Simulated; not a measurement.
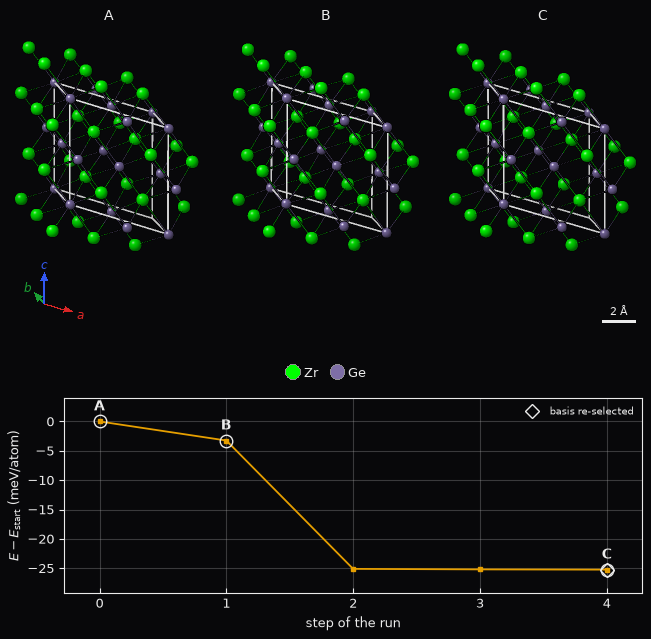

Frames of a relaxation of a crystal of ZrGe (a generated structure, set up in P1) (coarse preliminary run), marked on the history of the run. The picture is a ball-and-stick view of the conventional cell (2 times the calculation's cell), seen slightly off an axis. Lengths and directions refer to the drawn axes.

These are results of DFT PBE, scalar-relativistic, plane waves, PAW, not measurements. (plane-wave cutoff 420 eV; k-point mesh 6 × 6 × 6; occupations gaussian; smearing width 0.2 eV; no spin polarisation; cell and atoms relaxed; force threshold 0.025 eV/Å; at most 60 steps)

Question: What happens along the run?

Answer: The largest move relative to the cell is that of a Zr atom, 0.064 Å roughly along [1 −2 0]. Largest moves by element: Zr 0.064 Å, Ge 0.059 Å. Cell: a 6.594 → 6.755 Å (+2.4 %), b 3.933 → 3.900 Å (−0.8 %), c 6.701 → 6.633 Å (−1.0 %), α 90.2° → 90.0°, β 110.4° → 109.8°, γ 89.9° → 90.0°. Volume +0.9 %. Near-neighbour distances that change, for instance: Ge–Zr 2.631 → 2.739 Å, Ge–Zr 2.823 → 2.739 Å, Ge–Zr 2.664 → 2.739 Å, Ge–Zr 2.798 → 2.739 Å. Among the angles between lasting bonds that change: Ge–Zr–Ge 94.4° → 89.2°, Zr–Ge–Zr 93.5° → 89.2°, Ge–Zr–Ge 175.8° → 180.0°. The space group (tolerance 0.01 Å) goes from P1 (No. 1) to R-3m (No. 166). After 3 accepted moves (4 points after the start) the energy has fallen by 25.2 meV per atom. The largest force component goes from 0.89 to 0.00058 eV/Å. Pressure: 1.45 GPa at the start and 0.01 GPa at the end. The SCF was repeated once at an unchanged geometry on a basis and grid sized afresh for the cell, which shifted the energy by less than 0.05 meV per atom at most. The run took 2 min on 1 thread of Intel(R) Xeon(R) Processor @ 2.70GHz, with other jobs on the host, peak memory 0.54 GiB. From step 0 to 1: a Zr atom moves most (0.13 Å), volume +0.9 %, energy −3.3 meV per atom. From step 1 to 4: a Zr atom moves most (0.07 Å), energy −22.0 meV per atom.

| step | E − E(0), meV/atom | largest force component, eV/Å | pressure, GPa | volume, Å³/atom | note |
| --- | --- | --- | --- | --- | --- |
| 0 | 0.00 | 0.8948 | 1.45 | 20.365 |  |
| 1 | -3.25 | 0.8823 | 0.47 | 20.545 |  |
| 2 | -25.11 | 0.0127 | -0.25 | 20.593 |  |
| 3 | -25.20 | 0.0005 | 0.01 | 20.543 |  |
| 4 | -25.24 | 0.0006 | 0.01 | 20.543 | same geometry, new basis |
